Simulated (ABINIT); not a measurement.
# Neighbours in CsH, shell by shell

CsH, cubic, space group F4̄3m (No. 216), a = 6.849 Å. This is the relaxed structure, by PBEsol in ABINIT.

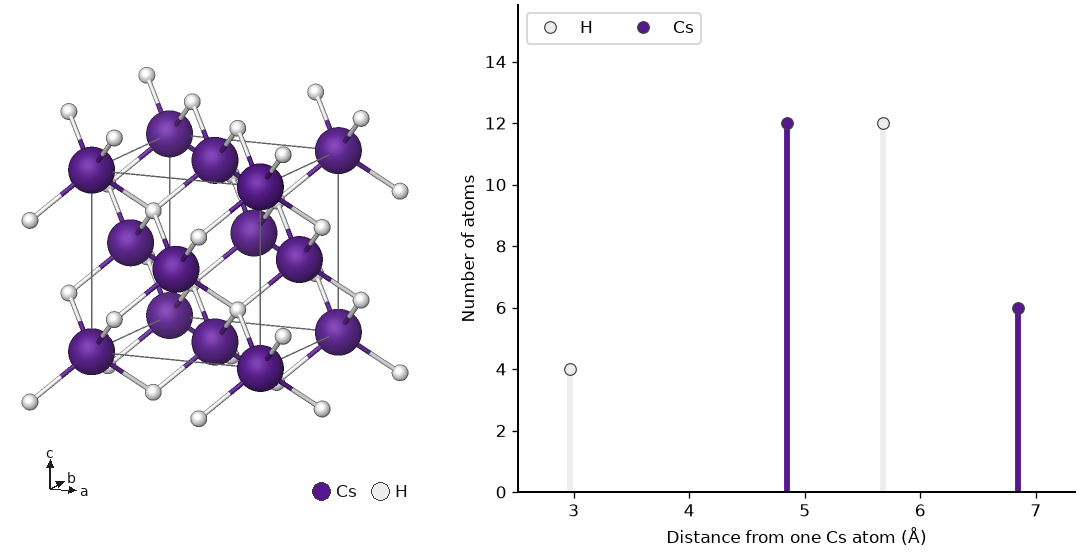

Counting outward from one Cs, the atoms come in shells: 4 H at 2.97 Å, 12 Cs at 4.84 Å, 12 H at 5.68 Å and 6 Cs at 6.85 Å. A pair distribution function has its peaks at these distances, each broadened by the atoms' motion. The nearest other Cs atoms lie 4.84 Å away, 1.63 times as far as the first shell.

```
distance (Å)  element  atoms
       2.966        H      4
       4.843       Cs     12
       5.679        H     12
       6.849       Cs      6
```

This arrangement was built for the calculation; it isn't taken from a measured crystal.

Measured cost: 15 s on 4 MPI ranks of Arm Neoverse V1, shared host (ABINIT, relax cell and atoms, PBEsol, CsH, 2 atoms, k-mesh 4×4×4, cutoff 36 Ha).
